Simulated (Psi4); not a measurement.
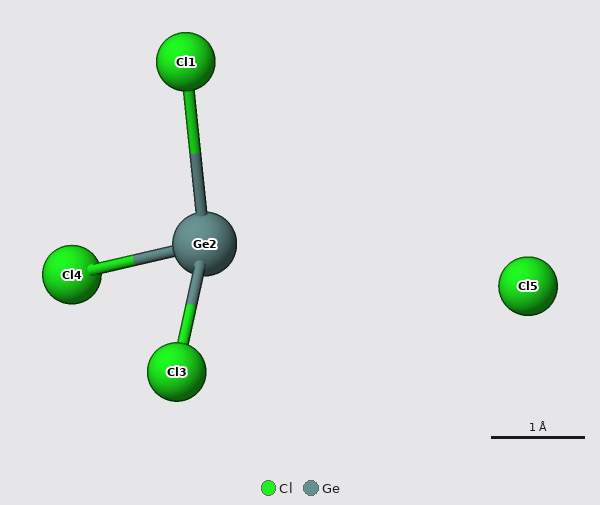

*The structure as given in the input (ball-and-stick view, seen at a tilt; atoms are numbered from 1 in the order of the input). Sticks mark near contacts.*

**Single-point calculation of GeCl$_{4}$**

GeCl$_{4}$, computed with PBE/def2-SVP, RKS, dispersion D3(BJ) (Psi4 1.11).

### Input (job.inp)
```
memory 1600 MB

molecule m {
  0 1
  Cl
  Ge 1 2.115837
  Cl 2 2.115837 1 109.48256
  Cl 2 2.115837 1 109.46595 3 120.00212
  Cl 2 3.8084 1 109.47242 4 119.98505
  units angstrom
  symmetry c1
}

set globals {
  level_shift 0.3
  level_shift_cutoff 1e-09
  d_convergence 1e-06
  maxiter 150
}

E, wfn = energy("pbe-d3bj2b/def2-SVP", return_wfn=True)
print_variables()
```

Machine: 1 thread of AMD EPYC (Zen 3), 192 GiB of memory available, shared host.

Launched with:
```bash
psi4 job.inp job.out -n 1
```

### Log
```
Psi4 1.11 release

   => Loading Basis Set <=

    Name: DEF2-SVP
    Role: ORBITAL
    Keyword: BASIS

   => PBE-D3(BJ): Empirical Dispersion <=

        s6 =       1.000000
        s8 =       0.787500
        a1 =       0.428900
        a2 =       4.440700

         ---------------------------------------------------------
                                   SCF
                              RKS Reference
                        1 Threads,   1525 MiB Core
         ---------------------------------------------------------

  ==> Geometry <==

    Molecular point group: c1
    Full point group: C1

    Geometry (in Angstrom), charge = 0, multiplicity = 1:

       Center              X                  Y                   Z               Mass
    ------------   -----------------  -----------------  -----------------  -----------------
         CL           0.225964469177    -0.130652914738    -2.208163130461    34.968852682000
         GE           0.225964469177    -0.130652914738    -0.092326130461    73.921177761000
         CL           0.225964469177    -2.125343548539     0.613347651110    34.968852682000
         CL           1.953557416932     0.866858570695     0.612769362269    34.968852682000
         CL          -2.883156007352     1.665327032189     1.177215697390    34.968852682000

  Running in c1 symmetry.

  Rotational constants: A =      0.04038  B =      0.02243  C =      0.02243 [cm^-1]
  Rotational constants: A =   1210.58185  B =    672.33346  C =    672.28730 [MHz]
  Nuclear repulsion =  709.513770473207160

  Charge       = 0
  Multiplicity = 1
  Electrons    = 100
  Nalpha       = 50
  Nbeta        = 50

  ==> Algorithm <==

  SCF Algorithm Type is DF.
  DIIS enabled.
  MOM disabled.
  Fractional occupation disabled.
  Guess Type is SAD.
  Energy threshold   = 1.00e-06
  Density threshold  = 1.00e-06
  Integral threshold = 1.00e-12

  ==> Primary Basis <==

  Basis Set: DEF2-SVP
    Blend: DEF2-SVP
    Number of shells: 44
    Number of basis functions: 104
    Number of Cartesian functions: 111
    Spherical Harmonics?: true
    Max angular momentum: 2

  ==> DFT Potential <==

   => LibXC <=

    Version 7.1.2

   => Composite Functional: PBE-D3BJ2B <=

    PBE GGA Exchange-Correlation Functional

    Deriv               =              1
    GGA                 =           TRUE
    Meta                =          FALSE

    Exchange Hybrid     =          FALSE
    MP2 Hybrid          =          FALSE

   => Exchange Functionals <=

    1.0000     XC_GGA_X_PBE

   => Correlation Functionals <=

    1.0000     XC_GGA_C_PBE

   => LibXC Density Thresholds  <==

    XC_GGA_C_PBE:  1.00E-12
    XC_GGA_X_PBE:  1.00E-15

   => Molecular Quadrature <=

    Radial Scheme          =       TREUTLER
    Pruning Scheme         =           NONE
    Nuclear Scheme         =       TREUTLER

    Blocking Scheme        =         OCTREE
    BS radius alpha        =              1
    Pruning alpha          =              1
    Radial Points          =             75
    Spherical Points       =            302
    Total Points           =         105036
    Total Blocks           =            897
    Max Points             =            252
    Max Functions          =             88
    Weights Tolerance      =       1.00E-15

   => Loading Basis Set <=

    Name: (DEF2-SVP AUX)
    Role: JKFIT
    Keyword: DF_BASIS_SCF

  ==> Integral Setup <==

  DFHelper Memory: AOs need 0.062 GiB; user supplied 0.940 GiB.
  SCF_SUBTYPE=INCORE selected. In-core MEM_DF algorithm will be used.
  Using in-core AOs.

  ==> MemDFJK: Density-Fitted J/K Matrices <==

    J tasked:                   Yes
    K tasked:                    No
    wK tasked:                   No
    Memory [MiB]:               962
    Algorithm:                 Core
    Schwarz Cutoff:           1E-12
    Mask sparsity (%):      13.0178
    Fitting Condition:        1E-10

   => Auxiliary Basis Set <=

  Basis Set: (DEF2-SVP AUX)
    Blend: DEF2-UNIVERSAL-JKFIT
    Number of shells: 212
    Number of basis functions: 778
    Number of Cartesian functions: 991
    Spherical Harmonics?: true
    Max angular momentum: 5

  Cached 100.0% of DFT collocation blocks in 0.178 [GiB].

  Minimum eigenvalue in the overlap matrix is 1.8667432137E-02.
  Reciprocal condition number of the overlap matrix is 5.6606864644E-03.
    Using symmetric orthogonalization.

  ==> Pre-Iterations <==

  SCF Guess: Superposition of Atomic Densities via on-the-fly atomic UHF (no occupation information).

   -------------------------
    Irrep   Nso     Nmo
   -------------------------
     A        104     104
   -------------------------
    Total     104     104
   -------------------------

  ==> Iterations <==

                           Total Energy        Delta E     RMS |[F,P]|

   @DF-RKS iter SAD: -3912.77286837766496   -3.91277e+03   0.00000e+00
   @DF-RKS iter   1: -3914.38079847952804   -1.60793e+00   2.39948e-02 DIIS/ADIIS/SHIFT
   @DF-RKS iter   2: -3913.32288635779787    1.05791e+00   3.88336e-02 DIIS/ADIIS/SHIFT
   @DF-RKS iter   3: -3915.75536579704021   -2.43248e+00   6.85687e-03 DIIS/ADIIS/SHIFT
   @DF-RKS iter   4: -3915.94100786368335   -1.85642e-01   1.43260e-03 DIIS/ADIIS/SHIFT
   @DF-RKS iter   5: -3915.94759362475179   -6.58576e-03   4.94269e-04 DIIS/ADIIS/SHIFT
   @DF-RKS iter   6: -3915.94902780925941   -1.43418e-03   1.81282e-04 DIIS/ADIIS/SHIFT
   @DF-RKS iter   7: -3915.94929532062133   -2.67511e-04   6.25982e-05 DIIS/SHIFT
   @DF-RKS iter   8: -3915.94933159411130   -3.62735e-05   3.27888e-05 DIIS/SHIFT
   @DF-RKS iter   9: -3915.94934436560698   -1.27715e-05   1.88482e-05 DIIS/SHIFT
   @DF-RKS iter  10: -3915.94934783054168   -3.46493e-06   1.49591e-05 DIIS/SHIFT
   @DF-RKS iter  11: -3915.94934964058484   -1.81004e-06   1.18510e-05 DIIS/SHIFT
   @DF-RKS iter  12: -3915.94935034202081   -7.01436e-07   1.05305e-05 DIIS/SHIFT
   @DF-RKS iter  13: -3915.94935086985924   -5.27838e-07   8.96669e-06 DIIS/SHIFT
   @DF-RKS iter  14: -3915.94935125591383   -3.86055e-07   7.46904e-06 DIIS/SHIFT
   @DF-RKS iter  15: -3915.94935154301356   -2.87100e-07   6.04225e-06 DIIS/SHIFT
   @DF-RKS iter  16: -3915.94935166713231   -1.24119e-07   5.43419e-06 DIIS/SHIFT
   @DF-RKS iter  17: -3915.94935176857189   -1.01440e-07   4.78018e-06 DIIS/SHIFT
   @DF-RKS iter  18: -3915.94935184950327   -8.09314e-08   4.14146e-06 DIIS/SHIFT
   @DF-RKS iter  19: -3915.94935189319949   -4.36962e-08   3.77794e-06 DIIS/SHIFT
   @DF-RKS iter  20: -3915.94935192285857   -2.96591e-08   3.49868e-06 DIIS/SHIFT
   @DF-RKS iter  21: -3915.94935196034112   -3.74826e-08   3.08159e-06 DIIS/SHIFT
   @DF-RKS iter  22: -3915.94935198551366   -2.51725e-08   2.77293e-06 DIIS/SHIFT
   @DF-RKS iter  23: -3915.94935200487271   -1.93590e-08   2.50576e-06 DIIS/SHIFT
   @DF-RKS iter  24: -3915.94935202183433   -1.69616e-08   2.24570e-06 DIIS/SHIFT
   @DF-RKS iter  25: -3915.94935203536306   -1.35287e-08   2.01240e-06 DIIS/SHIFT
   @DF-RKS iter  26: -3915.94935204584726   -1.04842e-08   1.80954e-06 DIIS/SHIFT
   @DF-RKS iter  27: -3915.94935205439151   -8.54425e-09   1.62594e-06 DIIS/SHIFT
   @DF-RKS iter  28: -3915.94935206088712   -6.49561e-09   1.47466e-06 DIIS/SHIFT
   @DF-RKS iter  29: -3915.94935206594937   -5.06225e-09   1.34188e-06 DIIS/SHIFT
   @DF-RKS iter  30: -3915.94935207021399   -4.26462e-09   1.21791e-06 DIIS/SHIFT
   @DF-RKS iter  31: -3915.94935207361596   -3.40196e-09   1.11049e-06 DIIS/SHIFT
   @DF-RKS iter  32: -3915.94935207633807   -2.72212e-09   1.01515e-06 DIIS/SHIFT
   @DF-RKS iter  33: -3915.94935207861272   -2.27465e-09   9.28609e-07 DIIS/SHIFT
  Energy and wave function converged.

  ==> Post-Iterations <==

   Electrons on quadrature grid:
      Ntotal   =   99.9999991232 ; deviation = -8.768e-07

    Orbital Energies [Eh]
    ---------------------

    Doubly Occupied:

       1A   -397.143225     2A   -100.694937     3A   -100.694858
       4A   -100.694849     5A   -100.592009     6A    -49.273660
       7A    -43.901319     8A    -43.900187     9A    -43.900187
      10A     -9.230917    11A     -9.230863    12A     -9.230853
      13A     -9.124036    14A     -7.060496    15A     -7.060466
      16A     -7.060458    17A     -7.051764    18A     -7.051752
      19A     -7.051750    20A     -7.050906    21A     -7.050905
      22A     -7.050894    23A     -6.957091    24A     -6.943604
      25A     -6.943604    26A     -6.097622    27A     -4.316034
      28A     -4.314458    29A     -4.314453    30A     -1.221225
      31A     -1.221217    32A     -1.219421    33A     -1.218215
      34A     -1.218206    35A     -0.825965    36A     -0.790533
      37A     -0.790519    38A     -0.661074    39A     -0.534825
      40A     -0.418625    41A     -0.418612    42A     -0.372616
      43A     -0.344399    44A     -0.344397    45A     -0.329708
      46A     -0.329697    47A     -0.319801    48A     -0.257418
      49A     -0.222072    50A     -0.222072

    Virtual:

      51A      0.073895    52A      0.223735    53A      0.263570
      54A      0.263602    55A      0.375514    56A      0.503989
      57A      0.504003    58A      0.544474    59A      0.544480
      60A      0.552873    61A      0.606117    62A      0.700384
      63A      0.700398    64A      0.795394    65A      0.811284
      66A      0.811290    67A      0.898753    68A      0.931203
      69A      0.954914    70A      0.954927    71A      0.961345
      72A      0.961522    73A      0.961530    74A      0.962416
      75A      0.971976    76A      0.971986    77A      0.992794
      78A      1.025479    79A      1.027071    80A      1.027084
      81A      1.057538    82A      1.058414    83A      1.058414
      84A      1.076236    85A      1.076281    86A      1.142173
      87A      1.152503    88A      1.152510    89A      1.159702
      90A      1.159727    91A      1.185088    92A      1.185097
      93A      1.192144    94A      1.278865    95A      1.278867
      96A      1.298461    97A      1.513157    98A      1.513171
      99A      1.517425   100A      2.546186   101A      2.581599
     102A      2.581647   103A      2.671977   104A      2.671986

    Final Occupation by Irrep:
              A
    DOCC [    50 ]
    NA   [    50 ]
    NB   [    50 ]

  @DF-RKS Final Energy: -3915.94935207861272

   => Energetics <=

    Nuclear Repulsion Energy =            709.5137704732071597
    One-Electron Energy =               -6848.0089011811660384
    Two-Electron Energy =                2413.4854838588571511
    DFT Exchange-Correlation Energy =    -190.9331423381317165
    Empirical Dispersion Energy =          -0.0065628913788889
    VV10 Nonlocal Energy =                  0.0000000000000000
    Total Energy =                      -3915.9493520786127192

Computation Completed

Properties will be evaluated at   0.000000,   0.000000,   0.000000 [a0]

Properties computed using the SCF density matrix

 Multipole Moments:

 ------------------------------------------------------------------------------------
     Multipole            Electronic (a.u.)      Nuclear  (a.u.)        Total (a.u.)
 ------------------------------------------------------------------------------------

 L = 1.  Multiply by 2.5417464519 to convert [e a0] to [Debye]
 Dipole X            :          3.1475843           -1.6809512            1.4666331
 Dipole Y            :         -1.8193000            0.9719279           -0.8473721
 Dipole Z            :         -1.2857730            0.6868147           -0.5989583
 Magnitude           :                                                    1.7966088

 ------------------------------------------------------------------------------------

	total time  =         14 seconds =       0.23 minutes

  Variable Map:
  ----------------------------------------------------------------------------
  "CURRENT ENERGY"                          =>   -3915.949352078613
  "CURRENT REFERENCE ENERGY"                =>   -3915.949352078613
  "DD SOLVATION ENERGY"                     =>       0.000000000000
  "DFT FUNCTIONAL TOTAL ENERGY"             =>   -3915.942789187234
  "DFT TOTAL ENERGY"                        =>   -3915.949352078613
  "DFT VV10 ENERGY"                         =>       0.000000000000
  "DFT XC ENERGY"                           =>    -190.933142338132
  "DISPERSION CORRECTION ENERGY"            =>      -0.006562891379
  "GRID ELECTRONS ALPHA"                    =>      49.999999561588
  "GRID ELECTRONS BETA"                     =>      49.999999561588
  "GRID ELECTRONS TOTAL"                    =>      99.999999123176
  "NUCLEAR REPULSION ENERGY"                =>     709.513770473207
  "ONE-ELECTRON ENERGY"                     =>   -6848.008901181166
  "PBE-D3(BJ) DISPERSION CORRECTION ENERGY" =>      -0.006562891379
  "PCM POLARIZATION ENERGY"                 =>       0.000000000000
  "PE ENERGY"                               =>       0.000000000000
  "SCF ITERATION ENERGY"                    =>   -3915.949352078613
  "SCF ITERATIONS"                          =>      33.000000000000
  "SCF TOTAL ENERGY"                        =>   -3915.949352078613
  "TWO-ELECTRON ENERGY"                     =>    2413.485483858857
  "XC GRID RADIAL POINTS"                   =>      75.000000000000
  "XC GRID SPHERICAL POINTS"                =>     302.000000000000
  "XC GRID TOTAL POINTS"                    =>  105036.000000000000

  Array Variable Map:
  ----------------------------------------------------------------------------
  "CURRENT DIPOLE"                          =>       1.466633082748 ... -0.598958311709 1 by 3
  "SCF DIPOLE"                              =>       1.466633082748 ... -0.598958311709 1 by 3
  "SCF TOTAL ENERGIES"                      =>   -3912.772868377665 ... -3915.949352078613 1 by 34

    Psi4 run time: 0:00:14.27
```

### Results in brief

```tsv
quantity	value
outcome	converged
total energy	−3915.949352 hartree
dispersion energy	−0.006563 hartree
basis functions	104
HOMO	−6.04 eV
dipole moment	4.57 D
wall time	16 s
peak memory	0.47 GiB
```

Further notes kept with the run: occupations held by overlap or a lasting level shift; may not be the lowest state.
